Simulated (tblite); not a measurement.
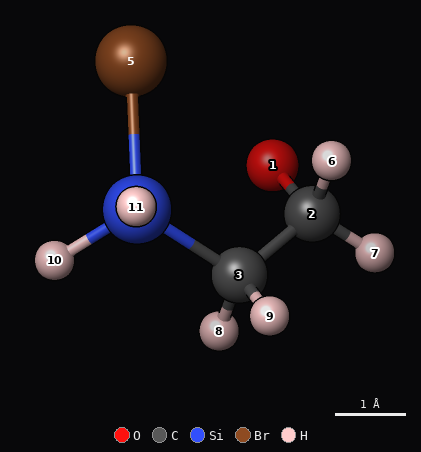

C$_{2}$H$_{6}$BrOSi (multiplicity 2), before the relaxation. Style: ball-and-stick. Shown at a tilt.

Computed with GFN2-xTB geometry optimisation, gas phase (tblite).

```xyz
11

O    -0.8136   -1.7708   -0.2837
C    -1.2824   -0.5219    0.0872
C    -0.3557    0.5176   -0.4512
Si    1.3822    0.3329    0.1547
Br    1.7861   -1.6408    1.1510
H    -1.2116   -0.4736    1.2024
H    -2.3375   -0.3994   -0.2568
H    -0.4160    0.5210   -1.5777
H    -0.7144    1.5522   -0.1736
H     2.2488    0.4942   -1.0096
H     1.7197    1.3911    1.1312
```

**What does the optimiser find from here?**

Over 44 geometry steps the energy falls by 40.8 kJ/mol. Br5 moves most after the best rigid fit: 0.29 Å. Largest moves by element: Br 0.29 Å, O 0.26 Å, H 0.22 Å, Si 0.12 Å, C 0.11 Å. Among the contacts that change: O1–Br5 2.972 → 2.456 Å, O1–C2 1.385 → 1.330 Å, C3–Si4 1.850 → 1.901 Å, C2–C3 1.493 → 1.544 Å. Bond angles that change, for instance: C3–Si4–Br5 113.7° → 105.7°, C3–Si4–H10 106.6° → 114.2°, H6–C2–H7 111.2° → 104.8°. Cost: 0.19 s on 1 thread of Arm Neoverse V2, with other jobs on the host.

Final geometry:

```xyz
11

O    -0.6544   -1.7462   -0.0774
C    -1.2005   -0.5538    0.1438
C    -0.3961    0.6147   -0.4650
Si    1.4156    0.4213    0.0761
Br    1.5736   -1.6538    0.9515
H    -1.3902   -0.3638    1.2221
H    -2.2063   -0.5587   -0.3253
H    -0.4496    0.5499   -1.5530
H    -0.8264    1.5712   -0.1691
H     2.3698    0.4327   -1.0218
H     1.7701    1.2889    1.1920
```

The end point in the same view:

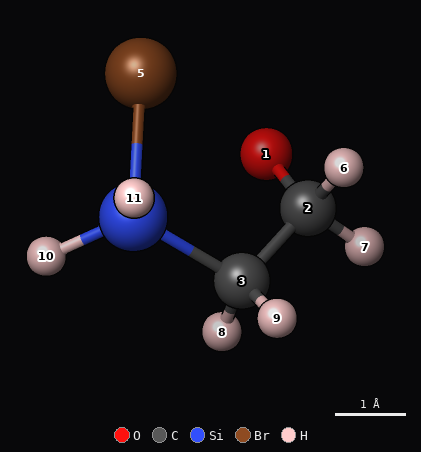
